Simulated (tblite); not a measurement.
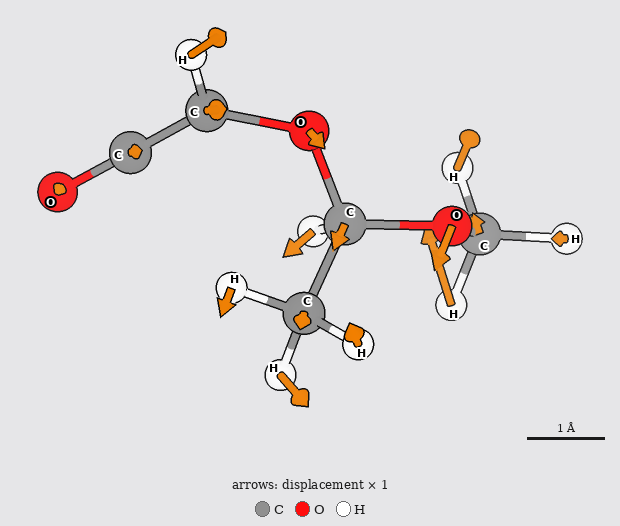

A relaxation of C5H8O3. The starting structure is drawn; orange arrows show the displacements, at their true length. The two geometries are superimposed by the best rigid fit.

A ball-and-stick model, seen at a tilt.

All numbers below come from tblite 0.8.0, GFN2-xTB geometry optimisation, gas phase. 

Atoms of which element are displaced furthest, and by how much?

Answer. Hydrogen: up to 1.18 Å, against 0.68 Å for oxygen.

Describe the change and its energy.

Answer. The largest move after the best rigid fit is that of an H atom, 1.18 Å. By element the largest moves are H 1.18 Å, O 0.68 Å, C 0.45 Å. Near-neighbour distances that change, for instance: C–O 1.242 → 1.171 Å, C–H 1.132 → 1.087 Å, C–O 1.384 → 1.414 Å, C–C 1.501 → 1.525 Å. Among the angles between lasting bonds that change: C–O–C 124.1° → 115.3°, O–C–H 104.1° → 110.7°, O–C–C 113.8° → 108.0°. Groups turn about C–O by about 55°, C–C by about 35°, C–O by about 25°. Over 109 geometry steps the energy falls by 81.6 kJ/mol.
